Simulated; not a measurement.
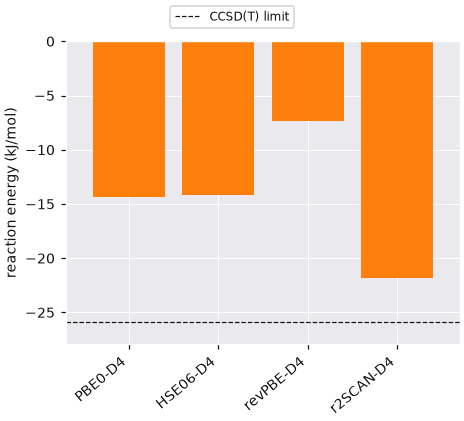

Electronic reaction energy of CH₉BSSi₂ (B[SiH2]CS[SiH3]) + BH₃O (BO) → BSiH₅O (BO[SiH3]) + CH₇BSSi (B[SiH2]CS) (SMILES in brackets) at several levels (functionals in def2-TZVPP unless a basis is named), isolated molecules at PBE0-D4 triple-zeta geometries, minima by their frequencies, no zero-point or thermal terms. The line is frozen-core CCSD(T) at the basis limit (MP2 extrapolated from triple and quadruple zeta, plus CCSD(T) less MP2 in a smaller set).

**What range do the values span, the line included?**

From −25.9 kJ/mol (CCSD(T) limit) to −7.4 kJ/mol (revPBE-D4).

**What do zero-point energy and temperature add?**

Zero-point change −5.8 kJ/mol; at 298.15 K and 1 bar the CCSD(T) limit plus thermal terms gives an enthalpy of reaction of −32.3 and a free energy of −32.6 kJ/mol (harmonic PBE0-D4 modes, ideal gas).

Note: one conformer of each flexible molecule.
